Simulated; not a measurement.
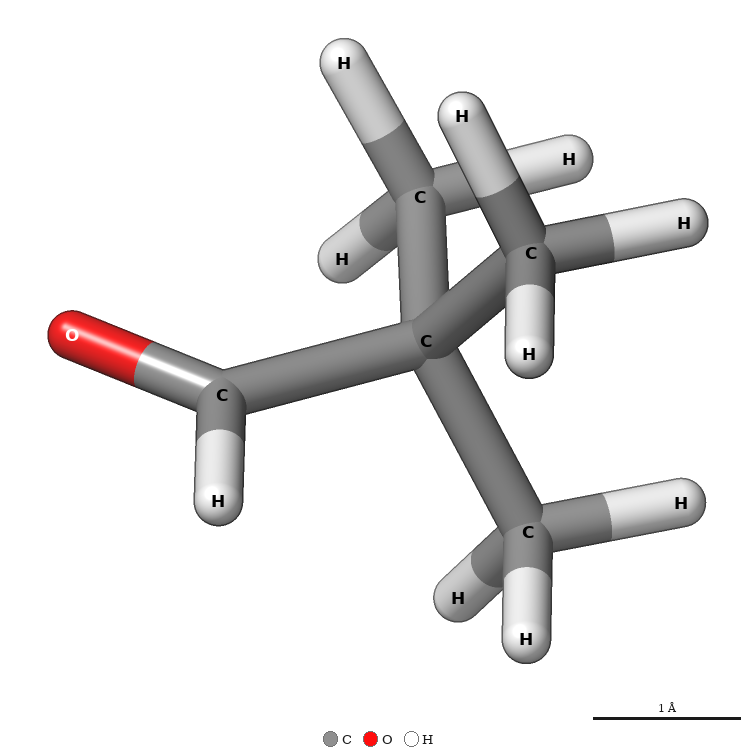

Starting geometry of the run.

The calculation was set up as follows.

```yaml
crystal:
  periodic: [false, false, false]
  atoms:
    - {symbol: C, position_ang: [-0.986414, -0.893265, 0.753948]}
    - {symbol: C, position_ang: [-0.029642, 0.055310, 0.054019]}
    - {symbol: C, position_ang: [1.420654, -0.408430, 0.206446]}
    - {symbol: C, position_ang: [-0.369801, 0.187811, -1.431996]}
    - {symbol: C, position_ang: [-0.113488, 1.441729, 0.651468]}
    - {symbol: O, position_ang: [-0.827274, 1.775611, 1.555033]}
    - {symbol: H, position_ang: [-2.017517, -0.547136, 0.663660]}
    - {symbol: H, position_ang: [-0.916379, -1.891744, 0.315511]}
    - {symbol: H, position_ang: [-0.757557, -0.965779, 1.818596]}
    - {symbol: H, position_ang: [2.117185, 0.299920, -0.251117]}
    - {symbol: H, position_ang: [1.555394, -1.374317, -0.286720]}
    - {symbol: H, position_ang: [1.691664, -0.523286, 1.258646]}
    - {symbol: H, position_ang: [0.284978, 0.908985, -1.929426]}
    - {symbol: H, position_ang: [-0.242210, -0.776831, -1.929483]}
    - {symbol: H, position_ang: [-1.404140, 0.509544, -1.574903]}
    - {symbol: H, position_ang: [0.571549, 2.179079, 0.170517]}
basis:
  gaussian: {orbitals: def2-SVP}
magnetization: {spin_polarized: true, initial_magnetization: 0}
hamiltonian: {xc: {name: PBE}, dispersion: d3bjatm}
md: {timestep: 2 fs, n_steps: 30, ensemble: nvt_nose_hoover, temperature: 700, initial_velocities: maxwell_boltzmann, seed: 38}
```

Command:

```sh
dft run in.yaml --threads 2 --pin off --events-out ev --progress --plain --max-ram 32768MiB --backend cpu
```

Result (its end):

```
mean field -7379.38542159 eV, -271.1874123162 hartree, gradient 2.4e-5 eV, S^2 0.000000; 1 other end points of the search recorded, 0 dependent functions left out
the calculation of the forces begins
reference -7379.38545483 eV, -271.1874135378 hartree; 24, 24 occupied and 110, 110 virtual orbitals, 1513 factors
md step    30: t =    60.00 fs  T =   448.8 K  F+E_penalty+E_count = -7379.74352776 eV  E_kin = 0.812235 eV  conserved = -7379.05152045 eV  (34 SCF iters, 5 dispersion substeps)
Total energy: -7379.74356100 eV, -271.2005736968 hartree
Atom 0 at    -0.993303    -0.876796     0.759888 Å, force    -1.194881     0.105096    -1.219596 eV/Å
Atom 1 at    -0.000863     0.078778     0.068255 Å, force    -1.257345    -0.741839    -0.621516 eV/Å
Atom 2 at     1.423115    -0.431215     0.229831 Å, force     2.338424     3.413619     1.849590 eV/Å
Atom 3 at    -0.406354     0.150074    -1.452441 Å, force     0.666887    -0.844232    -1.663859 eV/Å
Atom 4 at    -0.127023     1.486769     0.617021 Å, force    -0.847933    -0.702978     0.646490 eV/Å
Atom 5 at    -0.793982     1.743558     1.601390 Å, force     0.252958     0.381966    -0.091071 eV/Å
Atom 6 at    -2.050033    -0.559590     0.446533 Å, force     0.891048    -0.342430     0.521587 eV/Å
Atom 7 at    -0.814957    -1.856047     0.252054 Å, force    -0.197092    -0.040575     0.547567 eV/Å
Atom 8 at    -0.971592    -0.952928     1.863987 Å, force     0.318153     0.088836    -0.104898 eV/Å
Atom 9 at     2.168065     0.518071    -0.091939 Å, force    -1.375668    -2.361027     0.589605 eV/Å
Atom 10 at     1.664253    -1.284384    -0.383394 Å, force     0.184481    -0.810197    -0.510520 eV/Å
Atom 11 at     1.691720    -0.628058     1.379189 Å, force    -0.567854     0.209172    -2.132800 eV/Å
Atom 12 at     0.303393     0.808383    -2.003290 Å, force     0.274750    -0.069960     0.121838 eV/Å
Atom 13 at    -0.318308    -0.882734    -2.039305 Å, force    -0.186207     1.567657     1.343078 eV/Å
Atom 14 at    -1.388346     0.608358    -1.779996 Å, force     0.232828    -0.467129     0.968300 eV/Å
Atom 15 at     0.377020     2.264707     0.010683 Å, force     0.467452     0.614020    -0.243796 eV/Å
Dipole moment:     0.227126    -0.205751    -0.395834 e Å
```

Self-consistency was reached.

The calculation behind this (16 atoms in its input) took 2 min (wall time) on 2 threads of AMD EPYC 7R13. The host was shared, and the program was a development build.
